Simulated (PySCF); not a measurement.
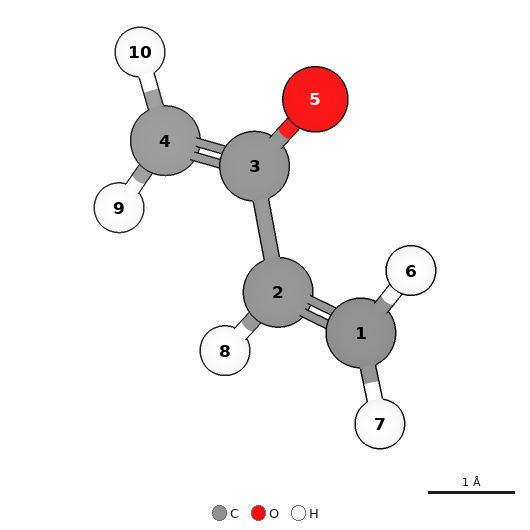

Orthographic view with a scale bar. State: charge −1, singlet. Computed geometry: PBE0-D3(BJ)/def2-SVP optimisation. No frequency run is at hand to confirm it as a minimum.

Write Cartesian coordinates in Å in the frame of the picture: x to the right, y up, z towards the viewer, origin at the mean of the atomic positions.

```xyz
10
C4H5O
C    1.13  -1.17   0.86
C    0.16  -0.69   0.07
C   -0.12   0.79  -0.04
C   -1.17   1.09  -0.90
O    0.59   1.58   0.64
H    1.72  -0.43   1.43
H    1.35  -2.24   0.96
H   -0.47  -1.37  -0.52
H   -1.71   0.30  -1.43
H   -1.47   2.13  -1.07
```

Time and hardware: the PBE0-D3(BJ)/def2-SVP geometry optimisation behind this (10 atoms in its input) took 14 s of wall time on one thread (processor not recorded).
